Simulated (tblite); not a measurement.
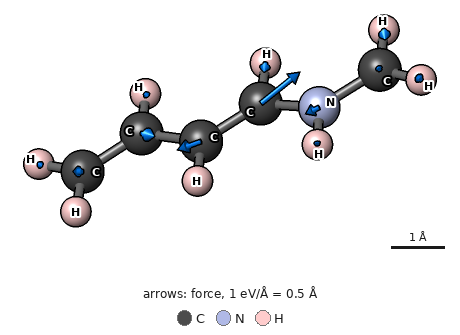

Starting geometry of C5H8N (multiplicity 2) with the computed forces as blue arrows. Style: ball-and-stick. Shown from a free direction.

Method: GFN2-xTB geometry optimisation, gas phase (tblite). 

### What follows when this structure is relaxed?

It isn't relaxed: the largest force vector, on a C atom, is 1.96 eV/Å. The final displacements follow the starting forces only in part (cosine between the two patterns 0.31). After 37 geometry steps the energy has fallen by 6.75 kJ/mol. An H atom moves most after the best rigid fit: 0.079 Å. By element the largest moves are H 0.079 Å, C 0.067 Å, N 0.038 Å. Near-neighbour distances that change, for instance: C–C 1.448 → 1.421 Å, C–C 1.341 → 1.366 Å, C–N 1.372 → 1.350 Å, C–H 1.100 → 1.080 Å. Bond angles that change, for instance: N–C–C 126.7° → 123.3°, N–C–H 113.0° → 115.7°, C–C–C 122.4° → 124.5°.

The GFN2-xTB geometry optimisation behind this (14 atoms in its input) took 0.16 s (wall time) on one thread of Arm Neoverse V1, with a peak memory of 0.18 GiB. The host was shared, so the time is rough.
